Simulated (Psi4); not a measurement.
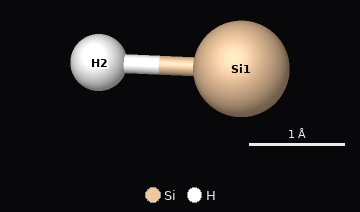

Fig. 1: The structure as given in the input (ball-and-stick view, seen at a tilt; atoms are numbered from 1 in the order of the input).

## Single-point calculation, with input and output: SiH

The run: single-point calculation of SiH, multiplicity 2. Method and program: B3LYP/def2-SVP, UKS, dispersion D3(BJ) (Psi4 1.11).

**The input (calc.in)**
```
memory 1600 mb

molecule {
  0 2
  Si    -0.491200     0.468600    -0.213600
  H      0.840300     0.578600     0.522500
  symmetry c1
}

set basis def2-SVP
set reference uks

e, wfn = energy("b3lyp-d3bj", return_wfn=True)
print_variables()
```

Hardware: 1 thread of AMD EPYC (Zen 3), 32 GiB of memory available, shared host.

Launched with:
```bash
psi4 calc.in calc.out -n 1
```

**The program's output**
```
Psi4 1.11 release

   => Loading Basis Set <=

    Name: DEF2-SVP
    Role: ORBITAL
    Keyword: BASIS

   => B3LYP-D3(BJ): Empirical Dispersion <=

        s6 =       1.000000
        s8 =       1.988900
        a1 =       0.398100
        a2 =       4.421100

         ---------------------------------------------------------
                                   SCF
                              UKS Reference
                        1 Threads,   1525 MiB Core
         ---------------------------------------------------------

  ==> Geometry <==

    Molecular point group: c1
    Full point group: C_inf_v

    Geometry (in Angstrom), charge = 0, multiplicity = 2:

       Center              X                  Y                   Z               Mass
    ------------   -----------------  -----------------  -----------------  -----------------
         SI           0.000000000000    -0.000000000000    -0.053039374729    27.976926534650
         H           -0.000000000000     0.000000000000     1.472357445774     1.007825032230

  Running in c1 symmetry.

  Rotational constants: A = ************  B =      7.44758  C =      7.44758 [cm^-1]
  Rotational constants: A = ************  B = 223272.87491  C = 223272.87491 [MHz]
  Nuclear repulsion =    4.856756517257002

  Charge       = 0
  Multiplicity = 2
  Electrons    = 15
  Nalpha       = 8
  Nbeta        = 7

  ==> Algorithm <==

  SCF Algorithm Type is DF.
  DIIS enabled.
  MOM disabled.
  Fractional occupation disabled.
  Guess Type is SAD.
  Energy threshold   = 1.00e-06
  Density threshold  = 1.00e-06
  Integral threshold = 1.00e-12

  ==> Primary Basis <==

  Basis Set: DEF2-SVP
    Blend: DEF2-SVP
    Number of shells: 11
    Number of basis functions: 23
    Number of Cartesian functions: 24
    Spherical Harmonics?: true
    Max angular momentum: 2

  ==> DFT Potential <==

   => LibXC <=

    Version 7.1.2

   => Composite Functional: B3LYP-D3BJ2B <=

    B3LYP-d3bj2b Hyb-GGA Exchange-Correlation Functional

    Deriv               =              1
    GGA                 =           TRUE
    Meta                =          FALSE

    Exchange Hybrid     =           TRUE
    MP2 Hybrid          =          FALSE

   => Exchange Functionals <=

    0.0800   Slater exchange
    0.7200         Becke 88

   => Exact (HF) Exchange <=

    0.2000               HF

   => Correlation Functionals <=

    0.1900   Vosko, Wilk & Nusair (VWN5_RPA)
    0.8100   Lee, Yang & Parr

   => LibXC Density Thresholds  <==

    XC_HYB_GGA_XC_B3LYP:  1.00E-15

   => Molecular Quadrature <=

    Radial Scheme          =       TREUTLER
    Pruning Scheme         =           NONE
    Nuclear Scheme         =       TREUTLER

    Blocking Scheme        =         OCTREE
    BS radius alpha        =              1
    Pruning alpha          =              1
    Radial Points          =             75
    Spherical Points       =            302
    Total Points           =          42915
    Total Blocks           =            386
    Max Points             =            256
    Max Functions          =             23
    Weights Tolerance      =       1.00E-15

   => Loading Basis Set <=

    Name: (DEF2-SVP AUX)
    Role: JKFIT
    Keyword: DF_BASIS_SCF

  ==> Integral Setup <==

  DFHelper Memory: AOs need 0.001 GiB; user supplied 1.090 GiB.
  SCF_SUBTYPE=INCORE selected. In-core MEM_DF algorithm will be used.
  Using in-core AOs.

  ==> MemDFJK: Density-Fitted J/K Matrices <==

    J tasked:                   Yes
    K tasked:                   Yes
    wK tasked:                   No
    Memory [MiB]:              1116
    Algorithm:                 Core
    Schwarz Cutoff:           1E-12
    Mask sparsity (%):       0.0000
    Fitting Condition:        1E-10

   => Auxiliary Basis Set <=

  Basis Set: (DEF2-SVP AUX)
    Blend: DEF2-UNIVERSAL-JKFIT
    Number of shells: 44
    Number of basis functions: 146
    Number of Cartesian functions: 175
    Spherical Harmonics?: true
    Max angular momentum: 4

  Cached 100.0% of DFT collocation blocks in 0.027 [GiB].

  Minimum eigenvalue in the overlap matrix is 4.8128118924E-02.
  Reciprocal condition number of the overlap matrix is 1.5441869606E-02.
    Using symmetric orthogonalization.

  ==> Pre-Iterations <==

  SCF Guess: Superposition of Atomic Densities via on-the-fly atomic UHF (no occupation information).

   -------------------------
    Irrep   Nso     Nmo
   -------------------------
     A         23      23
   -------------------------
    Total      23      23
   -------------------------

  ==> Iterations <==

                           Total Energy        Delta E     RMS |[F,P]|

   @DF-UKS iter SAD:  -289.54695753733944   -2.89547e+02   0.00000e+00
   @DF-UKS iter   1:  -289.89989164415283   -3.52934e-01   5.39712e-03 ADIIS/DIIS
   @DF-UKS iter   2:  -289.91179701949187   -1.19054e-02   1.98505e-03 ADIIS/DIIS
   @DF-UKS iter   3:  -289.91352605561701   -1.72904e-03   1.70986e-04 ADIIS/DIIS
   @DF-UKS iter   4:  -289.91354369605875   -1.76404e-05   4.86034e-05 DIIS
   @DF-UKS iter   5:  -289.91354519591340   -1.49985e-06   1.65095e-05 DIIS
   @DF-UKS iter   6:  -289.91354536077631   -1.64863e-07   2.29719e-06 DIIS
   @DF-UKS iter   7:  -289.91354536683605   -6.05974e-09   5.01310e-07 DIIS
  Energy and wave function converged.

  ==> Post-Iterations <==

   Electrons on quadrature grid:
      Nalpha   =    7.9999999892 ; deviation = -1.079e-08
      Nbeta    =    6.9999999876 ; deviation = -1.244e-08
      Ntotal   =   14.9999999768 ; deviation = -2.323e-08

   @Spin Contamination Metric:   3.558102867E-03
   @S^2 Expected:                7.500000000E-01
   @S^2 Observed:                7.535581029E-01
   @S   Expected:                5.000000000E-01
   @S   Observed:                5.000000000E-01

    Orbital Energies [Eh]
    ---------------------

    Alpha Occupied:

       1A    -66.133715     2A     -5.302795     3A     -3.668778
       4A     -3.664747     5A     -3.658729     6A     -0.486929
       7A     -0.278051     8A     -0.188157

    Alpha Virtual:

       9A     -0.121609    10A      0.057911    11A      0.155790
      12A      0.331363    13A      0.391163    14A      0.399943
      15A      0.431375    16A      0.436803    17A      0.439456
      18A      0.442417    19A      0.526583    20A      0.779956
      21A      1.539254    22A      1.541180    23A      2.038157

    Beta Occupied:

       1A    -66.130630     2A     -5.299442     3A     -3.667081
       4A     -3.656920     5A     -3.653716     6A     -0.462543
       7A     -0.266283

    Beta Virtual:

       8A     -0.111637     9A     -0.078501    10A      0.068222
      11A      0.167349    12A      0.335693    13A      0.404947
      14A      0.431896    15A      0.442741    16A      0.471396
      17A      0.482851    18A      0.483486    19A      0.534156
      20A      0.788869    21A      1.538105    22A      1.546507
      23A      2.040522

    Final Occupation by Irrep:
              A
    DOCC [     7 ]
    SOCC [     1 ]
    NA   [     8 ]
    NB   [     7 ]

  @DF-UKS Final Energy:  -289.91354536683605

   => Energetics <=

    Nuclear Repulsion Energy =              4.8567565172570015
    One-Electron Energy =                -410.8420328086511404
    Two-Electron Energy =                 133.1556516556909173
    DFT Exchange-Correlation Energy =     -17.0831135949281112
    Empirical Dispersion Energy =          -0.0008071362046709
    VV10 Nonlocal Energy =                  0.0000000000000000
    Total Energy =                       -289.9135453668360469

  UHF NO Occupations:
  HONO-2 :    6  A 1.9999422
  HONO-1 :    7  A 1.9982773
  HONO-0 :    8  A 1.0000000
  LUNO+0 :    9  A 0.0017227
  LUNO+1 :   10  A 0.0000578
  LUNO+2 :   11  A 0.0000000
  LUNO+3 :   12  A 0.0000000

Computation Completed

Properties will be evaluated at   0.000000,   0.000000,   0.000000 [a0]

Properties computed using the SCF density matrix

 Multipole Moments:

 ------------------------------------------------------------------------------------
     Multipole            Electronic (a.u.)      Nuclear  (a.u.)        Total (a.u.)
 ------------------------------------------------------------------------------------

 L = 1.  Multiply by 2.5417464519 to convert [e a0] to [Debye]
 Dipole X            :         -0.0000000           -0.0000000           -0.0000000
 Dipole Y            :         -0.0000000            0.0000000           -0.0000000
 Dipole Z            :         -1.2872237            1.3791338            0.0919101
 Magnitude           :                                                    0.0919101

 ------------------------------------------------------------------------------------

	total time  =          3 seconds =       0.05 minutes

  Variable Map:
  ----------------------------------------------------------------------------
  "B3LYP-D3(BJ) DISPERSION CORRECTION ENERGY" =>      -0.000807136205
  "CURRENT ENERGY"                            =>    -289.913545366836
  "CURRENT REFERENCE ENERGY"                  =>    -289.913545366836
  "DD SOLVATION ENERGY"                       =>       0.000000000000
  "DFT FUNCTIONAL TOTAL ENERGY"               =>    -289.912738230631
  "DFT TOTAL ENERGY"                          =>    -289.913545366836
  "DFT VV10 ENERGY"                           =>       0.000000000000
  "DFT XC ENERGY"                             =>     -17.083113594928
  "DISPERSION CORRECTION ENERGY"              =>      -0.000807136205
  "GRID ELECTRONS ALPHA"                      =>       7.999999989210
  "GRID ELECTRONS BETA"                       =>       6.999999987563
  "GRID ELECTRONS TOTAL"                      =>      14.999999976772
  "NUCLEAR REPULSION ENERGY"                  =>       4.856756517257
  "ONE-ELECTRON ENERGY"                       =>    -410.842032808651
  "PCM POLARIZATION ENERGY"                   =>       0.000000000000
  "PE ENERGY"                                 =>       0.000000000000
  "SCF ITERATION ENERGY"                      =>    -289.913545366836
  "SCF ITERATIONS"                            =>       7.000000000000
  "SCF TOTAL ENERGY"                          =>    -289.913545366836
  "TWO-ELECTRON ENERGY"                       =>     133.155651655691
  "XC GRID RADIAL POINTS"                     =>      75.000000000000
  "XC GRID SPHERICAL POINTS"                  =>     302.000000000000
  "XC GRID TOTAL POINTS"                      =>   42915.000000000000

  Array Variable Map:
  ----------------------------------------------------------------------------
  "CURRENT DIPOLE"                            =>      -0.000000000000 ... 0.091910108365 1 by 3
  "SCF DIPOLE"                                =>      -0.000000000000 ... 0.091910108365 1 by 3
  "SCF TOTAL ENERGIES"                        =>    -289.546957537339 ... -289.913545366836 1 by 8

    Psi4 run time: 0:00:02.86
```

**Summary**

- outcome: converged
- total energy: −289.913545 hartree
- dispersion energy: −0.000807 hartree
- basis functions: 23
- ⟨S²⟩: 0.754
- dipole moment: 0.23 D
- wall time: 4.2 s
- peak memory: 0.23 GiB
